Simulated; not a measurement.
# Electron bands of 1T-SiS₂ monolayer

1T-SiS₂ monolayer, with a = 3.272 Å in the plane. The bands below were taken from a PBE calculation by the program (a plane-wave cutoff of 420 eV and 18 × 18 × 1 k-points). Zero is the top of the valence band.

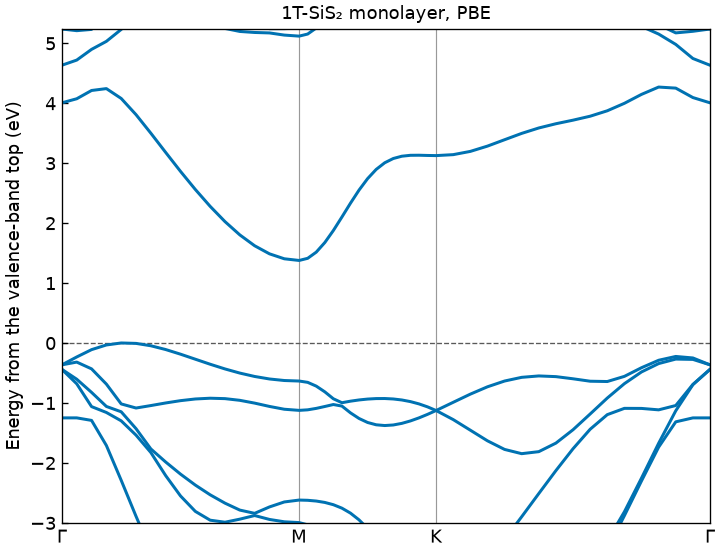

Along this path the valence-band top lies between Γ and M (about 25 % of the way from Γ) and the conduction-band bottom at M. That makes an indirect gap of 1.38 eV. Vertical transitions start at 2.01 eV, at M. PBE as a rule gives too small a gap, so the measured one is probably larger.

| point | highest filled (eV) | lowest empty (eV) | difference (eV) |
| --- | --- | --- | --- |
| Γ | −0.36 | 4.01 | 4.37 |
| M | −0.63 | 1.38 | 2.01 |
| K | −1.13 | 3.13 | 4.25 |

Run time: 2.9 s on 2 threads of AMD EPYC 9R45 (Zen 5), shared host (SCF, bands and DOS, PBE-D3(BJ), SiS2, 3 atoms, k-mesh 18×18×1, cutoff 420 eV).
